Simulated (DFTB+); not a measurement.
Geometry relaxation, with input and output: AlHCl₂

The run: geometry relaxation of AlHCl₂. Method and program: GFN1-xTB, R-SCC, dispersion built in (DFTB+ 25.1).

The geometry comes from this level: GFN2-xTB.

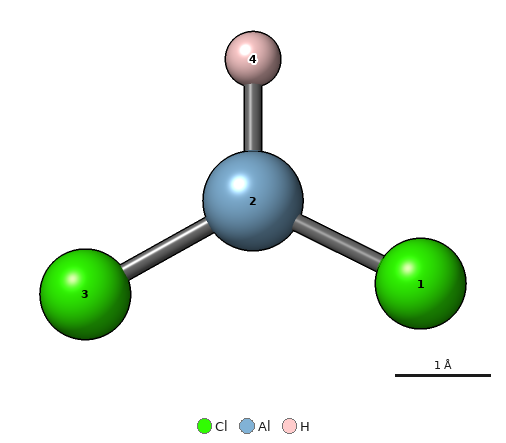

*The input geometry (ball-and-stick view, seen at a tilt; atoms are numbered from 1 in the order of the input). Sticks mark near contacts.*

### The input (dftb_in.hsd)
```
Geometry = xyzFormat {
  <<< "mol.xyz"
}
Driver = GeometryOptimisation {
  Optimiser = Rational {}
  MaxSteps = 200
  Convergence {
    GradElem = 0.003
  }
  AppendGeometries = Yes
}
Hamiltonian = xTB {
  Method = "GFN1-xTB"
  SCCTolerance = 1e-08
}
Analysis {
  PrintForces = Yes
}
Options {
  WriteResultsTag = Yes
}
ParserOptions {
  ParserVersion = 14
}
```

### File mol.xyz
```
4

Cl    -1.235530     0.698500     1.381720
Al     0.074290     0.053700    -0.018640
Cl    -0.121060    -1.680270    -1.042320
H      1.282300     0.928070    -0.320760
```

Machine: 1 thread of Intel Xeon @ 2.70GHz, 189 GiB of memory available, shared host.

Launch command:
```bash
dftb+ > output.log
```

### Output
```
|  DFTB+ development version (commit: a23bfb2)

Reading input file 'dftb_in.hsd'
Parser version: 14

--------------------------------------------------------------------------------

Processed input in HSD format written to 'dftb_pin.hsd'

Starting initialization...
--------------------------------------------------------------------------------
OpenMP threads:              1
Chosen random seed:          10014040
Current stacksize:           unlimited
Mode:                        Geometry optimisation relaxation
Self consistent charges:     Yes
SCC-tolerance:                 0.100000E-07
Max. scc iterations:                    100
Shell resolved Hubbard:      Yes
Spin polarisation:           No
Nr. of up electrons:             9.000000
Nr. of down electrons:           9.000000
Periodic boundaries:         No
Electronic solver:           Relatively robust
Mixer:                       Broyden mixer
Mixing parameter:                  0.200000
Nr. of chrg. vec. in memory:            100
Max. SCC-cycles:                        100
Max. nr. of geometry steps:             200
tblite library version:      0.3.0
-> parametrization:          GFN1-xTB
-> repulsion:                Yes
-> dispersion:               Yes
-> halogen bonding:          Yes
-> electrostatics:           Yes
   -> isotropic:             Yes
   -> anisotropic:           No
   -> third-order:           Yes
Electronic temperature:              0.950045E-03 H      0.258520E-01 eV
Initial charges:             Set automatically (system chrg:   0.000E+00)
Included shells:            Cl:  s, p, d
                            Al:  s, p, d
                             H:  s, s2
Extra options:
                             Mulliken analysis
                             Force calculation
Force type                   original

--------------------------------------------------------------------------------

***  Geometry step: 0

 iSCC Total electronic   Diff electronic      SCC error
    1   -0.10504185E+02    0.00000000E+00    0.10603034E+01
    2   -0.10507882E+02   -0.10504185E+02    0.82052756E+00
    3   -0.10507698E+02   -0.36973379E-02    0.15924998E+00
    4   -0.10484871E+02    0.18410909E-03    0.32381299E+00
    5   -0.10512640E+02    0.22827630E-01    0.42321935E-01
    6   -0.10512838E+02   -0.27769365E-01    0.12436711E-02
    7   -0.10512838E+02   -0.19835483E-03    0.27341300E-02
    8   -0.10512838E+02    0.33224241E-06    0.16583029E-02
    9   -0.10512839E+02   -0.33357130E-06    0.96963220E-03
   10   -0.10512839E+02   -0.47250157E-06    0.30656526E-04
   11   -0.10512839E+02   -0.27792964E-06    0.75260200E-05
   12   -0.10512839E+02   -0.23105962E-09    0.35873483E-06
   13   -0.10512839E+02   -0.65298877E-11    0.11012269E-07
   14   -0.10512839E+02   -0.40856207E-13    0.11731493E-09

Total Energy:                      -10.4798413290 H         -285.1710 eV
Extrapolated to 0K:                -10.4798413290 H         -285.1710 eV
Total Mermin free energy:          -10.4798413290 H         -285.1710 eV
Force related energy:              -10.4798413290 H         -285.1710 eV

total energy  -1.0479841E+01 H       energy change -1.0479841E+01 H
gradient norm  3.6868220E-02 H/a0    max. gradient  2.1697613E-02 H/a0
step length    0.0000000E+00 a0      max. step      0.0000000E+00 a0

--------------------------------------------------------------------------------

***  Geometry step: 1

 iSCC Total electronic   Diff electronic      SCC error
    1   -0.10511818E+02    0.00000000E+00    0.11297654E-01
    2   -0.10511830E+02    0.10207338E-02    0.71290572E-02
    3   -0.10511836E+02   -0.11403636E-04    0.23409062E-02
    4   -0.10511836E+02   -0.63478251E-05    0.59192109E-03
    5   -0.10511836E+02   -0.54239367E-07    0.17393401E-03
    6   -0.10511836E+02   -0.17202998E-07    0.24851746E-05
    7   -0.10511836E+02   -0.10671677E-08    0.14623308E-06
    8   -0.10511836E+02   -0.32684966E-12    0.64035120E-07
    9   -0.10511836E+02    0.17763568E-14    0.91132035E-09

Total Energy:                      -10.4809560887 H         -285.2013 eV
Extrapolated to 0K:                -10.4809560887 H         -285.2013 eV
Total Mermin free energy:          -10.4809560887 H         -285.2013 eV
Force related energy:              -10.4809560887 H         -285.2013 eV

total energy  -1.0480956E+01 H       energy change -1.1147597E-03 H
gradient norm  2.3839307E-02 H/a0    max. gradient  1.4092792E-02 H/a0
step length    3.6868220E-02 a0      max. step      2.1697613E-02 a0

--------------------------------------------------------------------------------

***  Geometry step: 2

 iSCC Total electronic   Diff electronic      SCC error
    1   -0.10509597E+02    0.00000000E+00    0.19781750E-01
    2   -0.10509634E+02    0.22392741E-02    0.12479616E-01
    3   -0.10509655E+02   -0.37261129E-04    0.43212359E-02
    4   -0.10509655E+02   -0.20236962E-04    0.11080348E-02
    5   -0.10509655E+02   -0.19609858E-06    0.37264336E-03
    6   -0.10509655E+02   -0.62984226E-07    0.45906075E-05
    7   -0.10509655E+02   -0.37001442E-08    0.40128815E-06
    8   -0.10509655E+02   -0.11262102E-11    0.10050152E-06
    9   -0.10509655E+02   -0.88817842E-14    0.14401779E-08

Total Energy:                      -10.4818247853 H         -285.2250 eV
Extrapolated to 0K:                -10.4818247853 H         -285.2250 eV
Total Mermin free energy:          -10.4818247853 H         -285.2250 eV
Force related energy:              -10.4818247853 H         -285.2250 eV

total energy  -1.0481825E+01 H       energy change -8.6869658E-04 H
gradient norm  7.7957077E-03 H/a0    max. gradient  4.5859023E-03 H/a0
step length    6.7967042E-02 a0      max. step      4.0181804E-02 a0

--------------------------------------------------------------------------------

***  Geometry step: 3

 iSCC Total electronic   Diff electronic      SCC error
    1   -0.10509270E+02    0.00000000E+00    0.20243020E-02
    2   -0.10509270E+02    0.38524469E-03    0.15477800E-02
    3   -0.10509270E+02   -0.28495147E-06    0.48751725E-03
    4   -0.10509270E+02   -0.15734603E-06    0.10129977E-03
    5   -0.10509270E+02   -0.40192702E-08    0.29044293E-05
    6   -0.10509270E+02   -0.71338668E-09    0.66552483E-06
    7   -0.10509270E+02   -0.11191048E-12    0.21384492E-07
    8   -0.10509270E+02   -0.23092639E-13    0.10500396E-08

Total Energy:                      -10.4818941001 H         -285.2269 eV
Extrapolated to 0K:                -10.4818941001 H         -285.2269 eV
Total Mermin free energy:          -10.4818941001 H         -285.2269 eV
Force related energy:              -10.4818941001 H         -285.2269 eV

total energy  -1.0481894E+01 H       energy change -6.9314830E-05 H
gradient norm  7.6151159E-03 H/a0    max. gradient  4.4599058E-03 H/a0
step length    1.1771617E-02 a0      max. step      4.8039501E-03 a0

--------------------------------------------------------------------------------

***  Geometry step: 4

 iSCC Total electronic   Diff electronic      SCC error
    1   -0.10507436E+02    0.00000000E+00    0.89691253E-02
    2   -0.10507438E+02    0.18344073E-02    0.67468577E-02
    3   -0.10507440E+02   -0.26511551E-05    0.15616173E-02
    4   -0.10507440E+02   -0.14459439E-05    0.22106841E-03
    5   -0.10507440E+02   -0.93750081E-07    0.69352207E-04
    6   -0.10507440E+02   -0.43860506E-08    0.28776283E-05
    7   -0.10507440E+02   -0.41918291E-09    0.19841740E-06
    8   -0.10507440E+02   -0.42987836E-12    0.78985988E-07
    9   -0.10507440E+02    0.00000000E+00    0.11711514E-08

Total Energy:                      -10.4821832796 H         -285.2347 eV
Extrapolated to 0K:                -10.4821832796 H         -285.2347 eV
Total Mermin free energy:          -10.4821832796 H         -285.2347 eV
Force related energy:              -10.4821832796 H         -285.2347 eV

total energy  -1.0482183E+01 H       energy change -2.8917946E-04 H
gradient norm  8.1128507E-03 H/a0    max. gradient  3.5926804E-03 H/a0
step length    6.7714693E-02 a0      max. step      3.3845787E-02 a0

--------------------------------------------------------------------------------

***  Geometry step: 5

 iSCC Total electronic   Diff electronic      SCC error
    1   -0.10506760E+02    0.00000000E+00    0.33136439E-02
    2   -0.10506760E+02    0.67969966E-03    0.23849559E-02
    3   -0.10506760E+02   -0.13029128E-06    0.70711353E-03
    4   -0.10506760E+02   -0.46287198E-07    0.62979776E-04
    5   -0.10506760E+02   -0.13007714E-07    0.27425159E-05
    6   -0.10506760E+02   -0.40911452E-09    0.81432863E-06
    7   -0.10506760E+02   -0.24904523E-11    0.14859671E-06
    8   -0.10506760E+02   -0.33750780E-13    0.18957751E-08

Total Energy:                      -10.4823196346 H         -285.2384 eV
Extrapolated to 0K:                -10.4823196346 H         -285.2384 eV
Total Mermin free energy:          -10.4823196346 H         -285.2384 eV
Force related energy:              -10.4823196346 H         -285.2384 eV

total energy  -1.0482320E+01 H       energy change -1.3635499E-04 H
gradient norm  7.8768292E-03 H/a0    max. gradient  4.0320512E-03 H/a0
step length    4.4045148E-02 a0      max. step      2.3220239E-02 a0

--------------------------------------------------------------------------------

***  Geometry step: 6

 iSCC Total electronic   Diff electronic      SCC error
    1   -0.10506686E+02    0.00000000E+00    0.17667759E-02
    2   -0.10506686E+02    0.74614858E-04    0.93613272E-03
    3   -0.10506686E+02   -0.57386106E-06    0.18021415E-03
    4   -0.10506686E+02   -0.24576225E-06    0.56004087E-04
    5   -0.10506686E+02   -0.13822667E-08    0.66961705E-05
    6   -0.10506686E+02   -0.47629456E-10    0.47820477E-06
    7   -0.10506686E+02   -0.53610449E-11    0.10417135E-06
    8   -0.10506686E+02   -0.10658141E-13    0.14322206E-07
    9   -0.10506686E+02   -0.17763568E-14    0.59727889E-10

Total Energy:                      -10.4824493736 H         -285.2420 eV
Extrapolated to 0K:                -10.4824493736 H         -285.2420 eV
Total Mermin free energy:          -10.4824493736 H         -285.2420 eV
Force related energy:              -10.4824493736 H         -285.2420 eV

total energy  -1.0482449E+01 H       energy change -1.2973899E-04 H
gradient norm  7.3914833E-03 H/a0    max. gradient  3.3301456E-03 H/a0
step length    4.7758744E-02 a0      max. step      2.3567940E-02 a0

--------------------------------------------------------------------------------

***  Geometry step: 7

 iSCC Total electronic   Diff electronic      SCC error
    1   -0.10507193E+02    0.00000000E+00    0.23079366E-02
    2   -0.10507193E+02   -0.50656020E-03    0.15428358E-02
    3   -0.10507194E+02   -0.42538334E-06    0.73919907E-03
    4   -0.10507194E+02   -0.18856731E-06    0.94556906E-04
    5   -0.10507194E+02   -0.15483508E-08    0.42948120E-05
    6   -0.10507194E+02   -0.73620932E-09    0.12573195E-05
    7   -0.10507194E+02   -0.27604585E-11    0.16172876E-07
    8   -0.10507194E+02   -0.10125234E-12    0.82733482E-08

Total Energy:                      -10.4825511869 H         -285.2447 eV
Extrapolated to 0K:                -10.4825511869 H         -285.2447 eV
Total Mermin free energy:          -10.4825511869 H         -285.2447 eV
Force related energy:              -10.4825511869 H         -285.2447 eV

total energy  -1.0482551E+01 H       energy change -1.0181334E-04 H
gradient norm  7.2048863E-03 H/a0    max. gradient  3.5877848E-03 H/a0
step length    3.9670880E-02 a0      max. step      2.1416031E-02 a0

--------------------------------------------------------------------------------

***  Geometry step: 8

 iSCC Total electronic   Diff electronic      SCC error
    1   -0.10508127E+02    0.00000000E+00    0.24129811E-02
    2   -0.10508127E+02   -0.93338732E-03    0.18118262E-02
    3   -0.10508127E+02   -0.75544712E-07    0.72043090E-03
    4   -0.10508127E+02   -0.99515312E-08    0.55289928E-05
    5   -0.10508127E+02   -0.20642773E-07    0.40256470E-05
    6   -0.10508127E+02   -0.11688428E-11    0.40688636E-07
    7   -0.10508127E+02   -0.34816594E-12    0.18685685E-08

Total Energy:                      -10.4826598952 H         -285.2477 eV
Extrapolated to 0K:                -10.4826598952 H         -285.2477 eV
Total Mermin free energy:          -10.4826598952 H         -285.2477 eV
Force related energy:              -10.4826598952 H         -285.2477 eV

total energy  -1.0482660E+01 H       energy change -1.0870822E-04 H
gradient norm  6.4856392E-03 H/a0    max. gradient  3.7890134E-03 H/a0
step length    4.4925738E-02 a0      max. step      2.4763773E-02 a0

--------------------------------------------------------------------------------

***  Geometry step: 9

 iSCC Total electronic   Diff electronic      SCC error
    1   -0.10509017E+02    0.00000000E+00    0.23306044E-02
    2   -0.10509018E+02   -0.89031037E-03    0.14626491E-02
    3   -0.10509018E+02   -0.39632974E-06    0.79091464E-03
    4   -0.10509018E+02   -0.21381555E-06    0.97749057E-04
    5   -0.10509018E+02   -0.44231854E-08    0.27752433E-05
    6   -0.10509018E+02   -0.13444446E-08    0.17998314E-05
    7   -0.10509018E+02   -0.49915627E-12    0.36908234E-07
    8   -0.10509018E+02   -0.21138646E-12    0.80022178E-09

Total Energy:                      -10.4827390539 H         -285.2498 eV
Extrapolated to 0K:                -10.4827390539 H         -285.2498 eV
Total Mermin free energy:          -10.4827390539 H         -285.2498 eV
Force related energy:              -10.4827390539 H         -285.2498 eV

total energy  -1.0482739E+01 H       energy change -7.9158721E-05 H
gradient norm  3.9220263E-03 H/a0    max. gradient  2.4358914E-03 H/a0
step length    3.6407481E-02 a0      max. step      1.8846293E-02 a0

Geometry converged

--------------------------------------------------------------------------------
--------------------------------------------------------------------------------
Pre-SCC initialisation                 +       0.01 ( 16.3%)       0.01 (  9.9%)
SCC                                    +       0.05 ( 59.8%)       0.11 ( 74.5%)
Post-SCC processing                    +       0.02 ( 22.9%)       0.02 ( 14.9%)
--------------------------------------------------------------------------------
Missing                                +       0.00 (  1.0%)       0.00 (  0.7%)
Total                                  =       0.08 (100.0%)       0.14 (100.0%)
--------------------------------------------------------------------------------
```

### Trajectory as extended XYZ (Å, eV, eV/Å), 10 frames, from step=0 to step=9
```
4
Properties=species:S:1:pos:R:3 step=0 energy=-285.17101
Cl   -1.2355    0.6985    1.3817
Al    0.0743    0.0537   -0.0186
Cl   -0.1211   -1.6803   -1.0423
H     1.2823    0.9281   -0.3208
4
Properties=species:S:1:pos:R:3 step=1 energy=-285.20134
Cl   -1.2426    0.6993    1.3875
Al    0.0858    0.0620   -0.0215
Cl   -0.1240   -1.6883   -1.0456
H     1.2809    0.9270   -0.3204
4
Properties=species:S:1:pos:R:3 step=2 energy=-285.22498
Cl   -1.2564    0.6989    1.3974
Al    0.1070    0.0774   -0.0268
Cl   -0.1311   -1.7030   -1.0502
H     1.2805    0.9267   -0.3203
4
Properties=species:S:1:pos:R:3 step=3 energy=-285.22687
Cl   -1.2590    0.6972    1.3981
Al    0.1094    0.0791   -0.0274
Cl   -0.1335   -1.7049   -1.0497
H     1.2830    0.9286   -0.3210
4
Properties=species:S:1:pos:R:3 step=4 energy=-285.23474
Cl   -1.2715    0.6846    1.3988
Al    0.1190    0.0861   -0.0298
Cl   -0.1485   -1.7122   -1.0435
H     1.3010    0.9415   -0.3255
4
Properties=species:S:1:pos:R:3 step=5 energy=-285.23845
Cl   -1.2774    0.6745    1.3964
Al    0.1226    0.0887   -0.0307
Cl   -0.1584   -1.7136   -1.0371
H     1.3132    0.9504   -0.3286
4
Properties=species:S:1:pos:R:3 step=6 energy=-285.24198
Cl   -1.2814    0.6621    1.3909
Al    0.1253    0.0906   -0.0313
Cl   -0.1690   -1.7117   -1.0280
H     1.3252    0.9589   -0.3316
4
Properties=species:S:1:pos:R:3 step=7 energy=-285.24475
Cl   -1.2827    0.6507    1.3843
Al    0.1281    0.0927   -0.0320
Cl   -0.1776   -1.7075   -1.0188
H     1.3323    0.9640   -0.3334
4
Properties=species:S:1:pos:R:3 step=8 energy=-285.24771
Cl   -1.2831    0.6376    1.3758
Al    0.1336    0.0967   -0.0333
Cl   -0.1869   -1.7014   -1.0078
H     1.3365    0.9670   -0.3345
4
Properties=species:S:1:pos:R:3 step=9 energy=-285.24986
Cl   -1.2830    0.6276    1.3690
Al    0.1407    0.1018   -0.0351
Cl   -0.1938   -1.6963   -0.9993
H     1.3362    0.9667   -0.3345
```

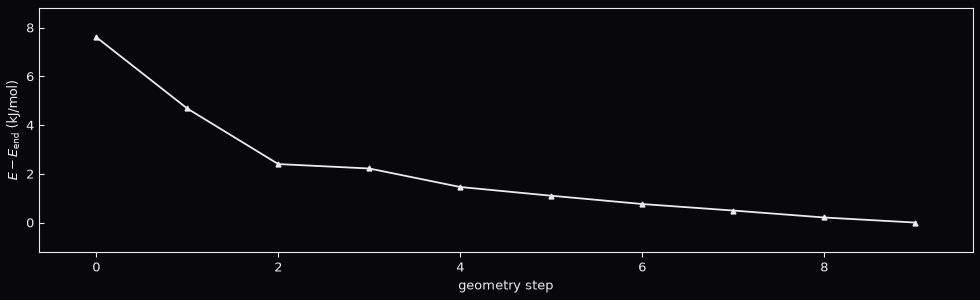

*Progress of the relaxation, step by step (steps are counted from 0).*

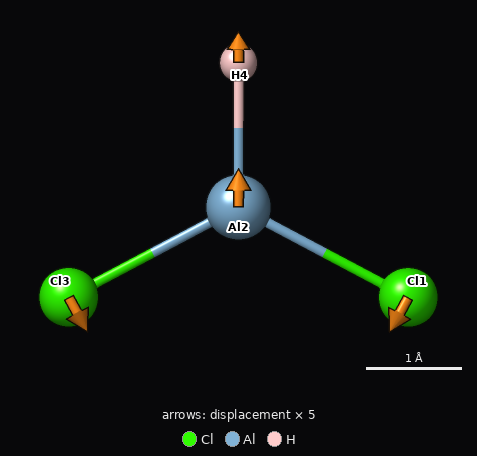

*The starting structure with the displacements as orange arrows, magnified 5 times (ball-and-stick view, seen on its broad side). The two geometries are laid on each other by the best rigid fit.*

The largest moves after the best rigid fit, 0.086 Å, are those of Cl1 and Cl3. By element the largest moves are Cl 0.086 Å, Al 0.084 Å, H 0.068 Å. Among the contacts that change: Al2–Cl3 2.023 → 2.068 Å, Al2–H4 1.522 → 1.506 Å. Among the angles that change: Cl1–Al2–Cl3 124.1° → 115.2°, Cl1–Al2–H4 117.9° → 122.4°. The energy falls by 7.61 kJ/mol in 9 geometry steps. (Atoms are counted from 1 in the order of the input.)

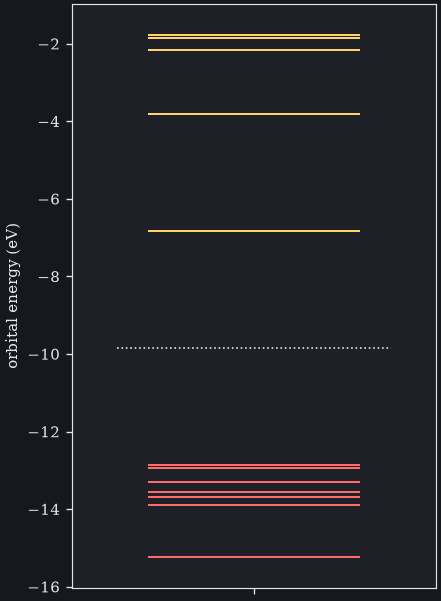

*Orbital energies near the frontier; the dotted line parts filled from empty levels, and levels within 0.02 eV of each other stand side by side.*

Highest filled −12.85 eV, lowest empty −6.84 eV, 6.01 eV apart.

### Summary

- outcome: converged
- total energy: −10.482739 hartree
- basis functions: 29
- largest force: 0.158 eV/Å
- HOMO: −12.85 eV
- LUMO: −6.84 eV
- dipole moment: 2.33 D
- peak memory: 0.071 GiB

### Remarks

Settings chosen away from the usual ones: gtol. These settings are looser than, or depart from, a standard set-up, so the numbers are not reference values for this system.

Run time: the DFTB+ run behind this (4 atoms in its input) took 0.18 s of wall time on one thread of Intel Xeon at 2.7 GHz. The machine was shared, so the time is rough.
